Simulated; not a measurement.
AlH2ClF: geometry relaxation

- system: AlH2ClF, multiplicity 2
- method: UKS B3LYP/def2-SVP

The input holds or restrains some coordinates. It belongs to a series of runs on one base structure; here: pulled along the bonds that form and break, towards end A. Figures and captions count atoms from 1; the log counts them from 0 in places.

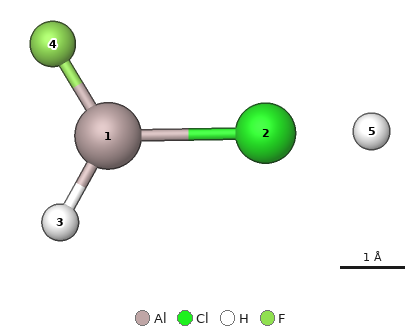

Fig. 1: The input geometry (ball-and-stick view, seen on its broad side; atoms are numbered from 1 in the order of the input). Sticks mark near contacts.

**Input**
```yaml
crystal:
  periodic: [false, false, false]
  atoms:
    - { symbol: Al, position_ang: [0.0, 0.0, 0.0] }
    - { symbol: Cl, position_ang: [0.0, 0.0, 2.48] }
    - { symbol: H, position_ang: [1.351, 0.0, -0.78] }
    - { symbol: F, position_ang: [-1.4635, 0.0, -0.845] }
    - { symbol: H, position_ang: [0.0, 0.0, 4.15] }
magnetization:
  spin_polarized: true
  initial_magnetization: 1
basis:
  gaussian: { orbitals: def2-SVP }
hamiltonian:
  xc: b3lyp
relax:
  f_tol: 0.15
  max_steps: 25
  restrain:
    - { distance: [1, 4], at: 2.57, k: 30.0 }
    - { distance: [0, 1], at: 2.23, k: 30.0 }
```

Machine: 1 thread of Arm Neoverse V1, 24 GiB of memory available, shared host.

Launch command:
```bash
dft run input.yaml --threads 1 --pin off --max-ram 2048MiB --backend cpu --events-out ev --progress --plain --runs-dir out
```

**The program's output**
```
The last accepted step is kept in [file] (removed where the run ends without a failure and the disk answers)
Engine: dft, aarch64-unknown-linux-gnu
Functional definition: B3LYP
  parameter a0 = 0.2
  parameter ax = 0.72
  parameter ac = 0.81
  exchange = (1 - a0 - ax)*slater_x + ax*b88_x + a0*exact_x
  correlation = (1 - ac)*vwn_rpa_c + ac*lyp_c
588 factors; integrals over basis functions are off by at most 3.7e-4 eV
mean field evaluation 1: about -21859.3493 eV, gradient 2.6e1 eV
mean field evaluation 2: about -21851.5005 eV, gradient 5.7e1 eV
mean field evaluation 4: about -21861.8514 eV, gradient 1.8e0 eV
mean field evaluation 8: about -21861.8822 eV, gradient 1.9e-1 eV
mean field evaluation 16: about -21861.8827 eV, gradient 9.5e-5 eV
mean field -21861.88272259 eV, -803.4093715389 hartree, gradient 2.4e-5 eV, S^2 0.762303; 0 other end points of the search recorded, 0 dependent functions left out
the calculation of the forces begins
reference -21861.88298687 eV, -803.4093812510 hartree; 21, 20 occupied and 39, 40 virtual orbitals, 588 factors
relax step   1: F+E_penalty+E_count = -21861.88272259 eV  Δ(F+E_penalty+E_count) = +0.000e0 eV  max|allowed force component| = 1.231e0 eV/Å  E_restraint = 13.08750000 eV  max|allowed force component, restraints' pulls added| = 3.573e1 eV/Å  Δτ_max = 0.0000 Å  (31 SCF iters, accepted)
  distance Cl 1 - H 4 = 1.6700 Å
  distance Al 0 - Cl 1 = 2.4800 Å
these checks for a lower state are left out or cut short: starts, cluster_reference, orbital_swaps, neighbouring_geometries, increment
588 factors; integrals over basis functions are off by at most 3.7e-4 eV
mean field -21862.41317256 eV, -803.4288652158 hartree, gradient 1.8e-5 eV, S^2 0.752543; 0 other end points of the search recorded, 0 dependent functions left out
the calculation of the forces begins
reference -21862.41343924 eV, -803.4288750161 hartree; 21, 20 occupied and 39, 40 virtual orbitals, 588 factors
relax step   2: F+E_penalty+E_count = -21862.41317256 eV  Δ(F+E_penalty+E_count) = -5.304e-1 eV  max|allowed force component| = 2.306e0 eV/Å  E_restraint = 4.20250389 eV  max|allowed force component, restraints' pulls added| = 1.938e1 eV/Å  Δτ_max = 0.1950 Å  (34 SCF iters, accepted)
  distance Cl 1 - H 4 = 2.0423 Å
  distance Al 0 - Cl 1 = 2.2714 Å
these checks for a lower state are left out or cut short: starts, cluster_reference, orbital_swaps, neighbouring_geometries, increment
588 factors; integrals over basis functions are off by at most 3.6e-4 eV
mean field evaluation 32: about -21862.7430 eV, gradient 7.0e-4 eV
mean field -21862.74298123 eV, -803.4409854606 hartree, gradient 6.9e-6 eV, S^2 0.750538; 0 other end points of the search recorded, 0 dependent functions left out
the calculation of the forces begins
reference -21862.74324989 eV, -803.4409953338 hartree; 21, 20 occupied and 39, 40 virtual orbitals, 588 factors
relax step   3: F+E_penalty+E_count = -21862.74298123 eV  Δ(F+E_penalty+E_count) = -3.298e-1 eV  max|allowed force component| = 7.326e-1 eV/Å  E_restraint = 0.54579182 eV  max|allowed force component, restraints' pulls added| = 5.140e0 eV/Å  Δτ_max = 0.1949 Å  (32 SCF iters, accepted)
  distance Cl 1 - H 4 = 2.4071 Å
  distance Al 0 - Cl 1 = 2.1308 Å
these checks for a lower state are left out or cut short: starts, cluster_reference, orbital_swaps, neighbouring_geometries, increment
588 factors; integrals over basis functions are off by at most 3.7e-4 eV
mean field -21862.72997876 eV, -803.4405076287 hartree, gradient 8.4e-5 eV, S^2 0.750341; 0 other end points of the search recorded, 0 dependent functions left out
the calculation of the forces begins
reference -21862.73025194 eV, -803.4405176679 hartree; 21, 20 occupied and 39, 40 virtual orbitals, 588 factors
relax step   4: F+E_penalty+E_count = -21862.72997876 eV  Δ(F+E_penalty+E_count) = +1.300e-2 eV  max|allowed force component| = 1.408e0 eV/Å  E_restraint = 0.02664601 eV  max|allowed force component, restraints' pulls added| = 1.162e-1 eV/Å  Δτ_max = 0.1680 Å  (28 SCF iters, accepted)
  distance Cl 1 - H 4 = 2.5718 Å
  distance Al 0 - Cl 1 = 2.1879 Å
```

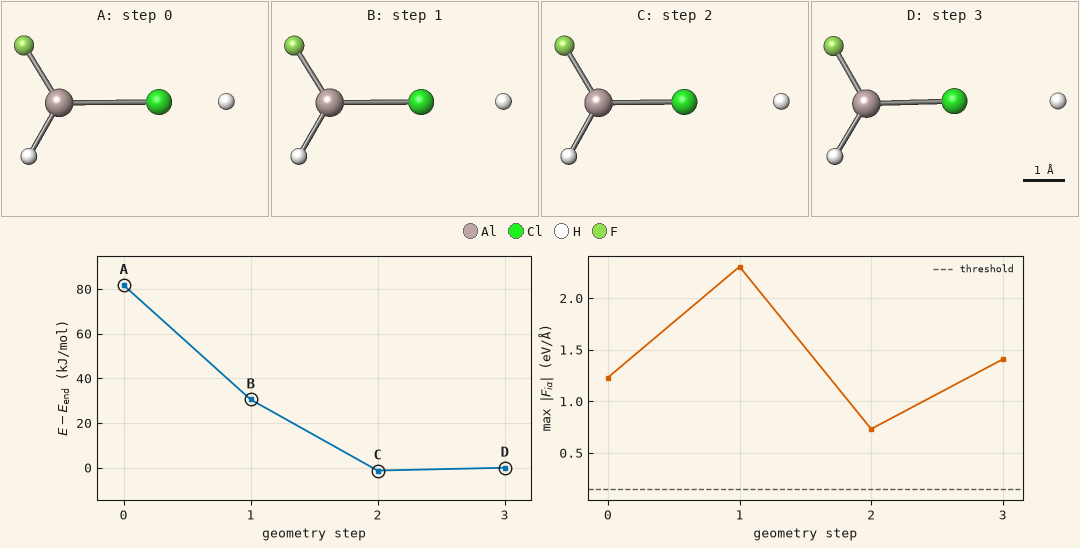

Fig. 2: Frames of the restrained relaxation (ball-and-stick view, seen at a tilt) above the curves, on which the letters mark them (the first geometry is step 0 here and step 1 in the log).

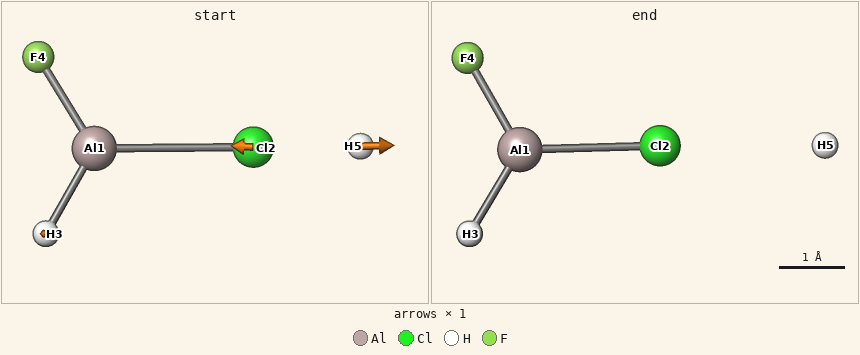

Fig. 3: Before (left) and after (right) the restrained relaxation, at one scale (ball-and-stick view, seen at a tilt). The orange arrows give the displacements, at true length. The largest move after the best rigid fit is that of H5, 0.54 Å. By element the largest moves are H 0.54 Å, Cl 0.36 Å, Al 0.07 Å, F 0.02 Å. Among the contacts that change: Al1–Cl2 2.480 → 2.188 Å, Al1–F4 1.690 → 1.663 Å. Among the angles that change: Cl2–Al1–F4 120.0° → 117.1°, Cl2–Al1–H3 120.0° → 122.4°. Over 3 geometry steps the energy falls by 81.7 kJ/mol. The largest force component goes from 1.2 to 1.4 eV/Å. (Atoms are counted from 1 in the order of the input.)

```
588 factors; integrals over basis functions are off by at most 3.7e-4 eV
mean field -21862.72997876 eV, -803.4405076287 hartree, gradient 8.4e-5 eV, S^2 0.750341; 1 other end points of the search recorded, 0 dependent functions left out
the calculation of the forces begins
reference -21862.73025194 eV, -803.4405176679 hartree; 21, 20 occupied and 39, 40 virtual orbitals, 588 factors
Total energy: -21862.73025194 eV, -803.4405176679 hartree
Atom 0 at     0.017959     0.000000    -0.069294 Å, force    -0.141203     0.000000     1.200314 eV/Å
Atom 1 at    -0.025347    -0.000000     2.118168 Å, force     0.018704    -0.000000    -1.407884 eV/Å
Atom 2 at     1.351960    -0.000000    -0.877717 Å, force     0.010862    -0.000000    -0.001877 eV/Å
Atom 3 at    -1.447197    -0.000000    -0.856055 Å, force     0.110948    -0.000000     0.072716 eV/Å
Atom 4 at    -0.009875     0.000000     4.689898 Å, force     0.000689     0.000000     0.136730 eV/Å
Dipole moment:     0.256138     0.000000    -0.204447 e Å
```

**Trajectory as extended XYZ (Å, eV, eV/Å), 4 frames, from step=1 to step=4**
```
5
Properties=species:S:1:pos:R:3:forces:R:3 step=1 energy=-21861.88272
Al    0.0000    0.0000    0.0000   -0.7658   0.0000   1.0095
Cl    0.0000    0.0000    2.4800   -0.0879   0.0000  -1.2313
H     1.3510    0.0000   -0.7800    0.2022   0.0000  -0.1571
F    -1.4635    0.0000   -0.8450    0.6356   0.0000   0.4336
H     0.0000    0.0000    4.1500    0.0159   0.0000  -0.0548
5
Properties=species:S:1:pos:R:3:forces:R:3 step=2 energy=-21862.41317
Al   -0.0050    0.0000    0.0136   -0.4085   0.0000   1.1488
Cl   -0.0013    0.0000    2.2850   -0.1075   0.0000  -2.3059
H     1.3515    0.0000   -0.7804   -0.1116   0.0000   0.0758
F    -1.4580    0.0000   -0.8404    0.6249   0.0000   0.5333
H     0.0002    0.0000    4.3273    0.0027   0.0000   0.5481
5
Properties=species:S:1:pos:R:3:forces:R:3 step=3 energy=-21862.74298
Al   -0.0014    0.0000   -0.0157   -0.2451   0.0000   0.4041
Cl   -0.0053    0.0000    2.1151   -0.0934   0.0000  -0.7326
H     1.3508    0.0000   -0.7816    0.0547   0.0000  -0.1299
F    -1.4570    0.0000   -0.8350    0.2835   0.0000   0.2054
H     0.0004    0.0000    4.5222    0.0004   0.0000   0.2530
5
Properties=species:S:1:pos:R:3:forces:R:3 step=4 energy=-21862.72998
Al    0.0180    0.0000   -0.0693   -0.1412   0.0000   1.2003
Cl   -0.0253    0.0000    2.1182    0.0187   0.0000  -1.4079
H     1.3520    0.0000   -0.8777    0.0109   0.0000  -0.0019
F    -1.4472    0.0000   -0.8561    0.1109   0.0000   0.0727
H    -0.0099    0.0000    4.6899    0.0007   0.0000   0.1367
```

**Summary**

| quantity | value |
| --- | --- |
| outcome | converged under the restraints of the input |
| total energy | −21862.7303 eV |
| mean-field energy | −21862.7303 eV |
| ⟨S²⟩ | 0.750 |
| largest force (length of the vector) at the end, held atoms and coordinates included | 1.408 eV/Å |
| wall time | 15 s |
| peak memory | 0.14 GiB |
